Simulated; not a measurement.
**C₂H₆AlF (SMILES [CH3][Al]([CH3])[F]): density, localisation and related maps**

Input

```
crystal:
  periodic: [false, false, false]
  atoms:
    - {symbol: C, position_ang: [1.872020, -0.692097, -0.015708]}
    - {symbol: C, position_ang: [-1.217315, 0.882326, 0.368865]}
    - {symbol: Al, position_ang: [-0.040407, -0.500194, -0.340491]}
    - {symbol: F, position_ang: [-0.748045, -1.646805, -1.339253]}
    - {symbol: H, position_ang: [2.329827, 0.225219, 0.389425]}
    - {symbol: H, position_ang: [2.414992, -0.974694, -0.933168]}
    - {symbol: H, position_ang: [2.052711, -1.498807, 0.717761]}
    - {symbol: H, position_ang: [-1.387524, 1.662280, -0.395530]}
    - {symbol: H, position_ang: [-0.797352, 1.384172, 1.256061]}
    - {symbol: H, position_ang: [-2.209035, 0.479660, 0.634124]}
basis:
  gaussian:
    orbitals: def2-TZVPD
total_charge: 0
hamiltonian:
  xc: pbe0
output:
  forces: true
  orbitals: {seedname: orbitals}
```

Command:

```sh
dft run input.yaml --threads 2 --pin off --max-ram 4350MiB --events-out events.jsonl --progress --plain --runs-dir runs
```

Geometry: B3LYP-D3(BJ)/def2-SVP.

The calculation used isolated molecule in a Gaussian basis; Kohn-Sham density functional theory, functional PBE0.

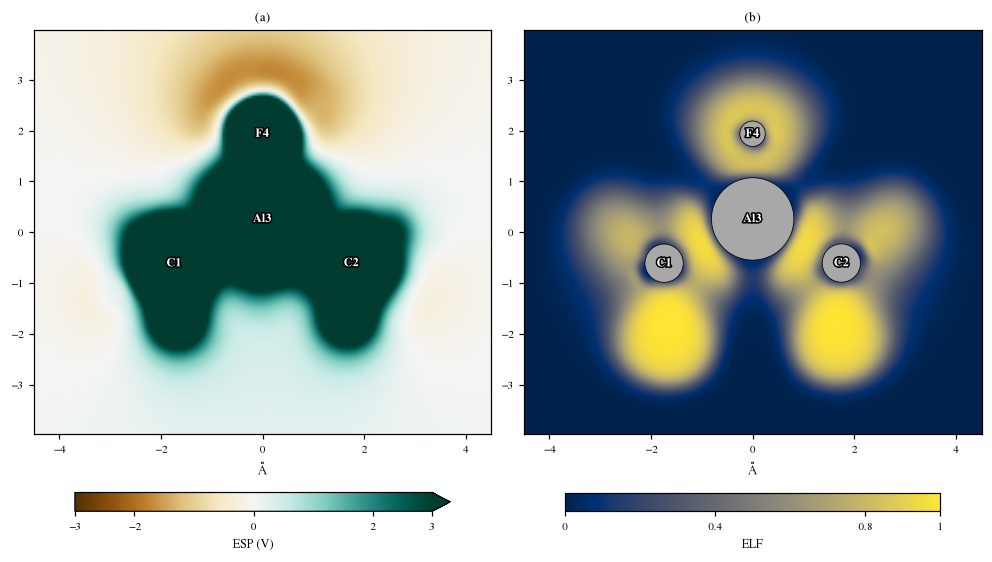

Figure 1. (a) molecular electrostatic potential; (b) electron localisation function on the plane of atoms C1, Al3 and C2. Grey discs cover the atomic cores in the ELF map.

> Read the bonding off the picture.

The plane passes through C, Al and F nuclei.
Al–F (1.68 Å): the ELF peaks at about 0.85 in the valence shell of F, 0.5 Å from its nucleus, and is about 0.35 at the midpoint.
C–Al (1.95 Å): the ELF peaks at about 0.95 between the atoms; a polar covalent bond.
The ELF also peaks beside F4, away from the bonds: lone-pair regions.
In this plane, outside the dense part of the molecule, the potential is most negative (−1.8 V) near F4.

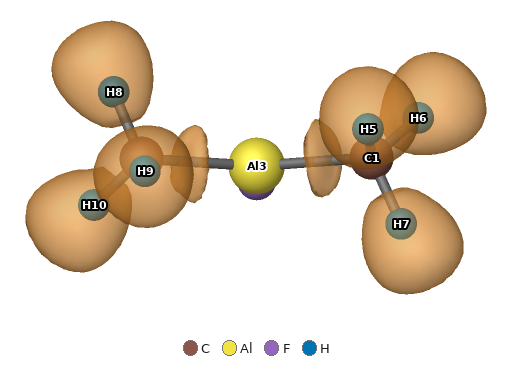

Figure 2. Isosurface of the ELF at 0.9 (orange), seen from one side. Only the valence region is drawn (cores and ρ < 0.01 e/Å³ removed).

> Describe the localisation domains.

The ELF exceeds this value in two regions between bonded Al–C atoms (shared pairs) and six regions around hydrogen nuclei.

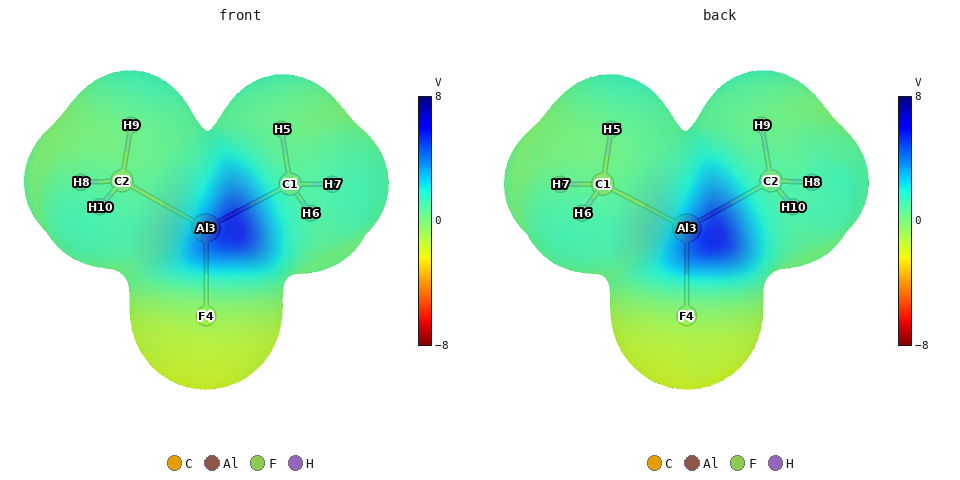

Figure 3. The molecular electrostatic potential painted on the density surface at 0.004 e/bohr³, seen from the front and from behind; red is negative and blue positive.

> Where is the surface potential most negative and most positive?

The most negative region (about −1.7 V, or −39 kcal/mol for a unit charge) lies over F4, the most positive (about +5.9 V, or +136 kcal/mol for a unit charge) over Al3.

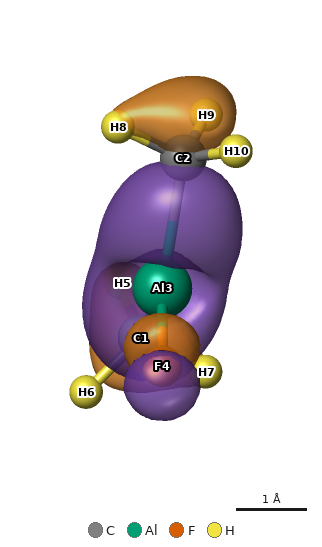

Figure 4. The HOMO−1 at ±0.15 Å⁻³ᐟ² (orange and purple are the two phases), seen at an oblique angle.

> What is the character of this orbital?

Its weight (Hirshfeld) is mainly on Al3 (about 25 %), C1 (about 25 %), C2 (about 25 %) and F4 (about 15 %). Its energy is −9.67 eV.

Timing: the run behind this (10 atoms in its input) took 17 s of wall time on 2 threads of Intel Xeon at 2.5 GHz (Skylake/Cascade Lake). The host was shared, and the program was a development build.
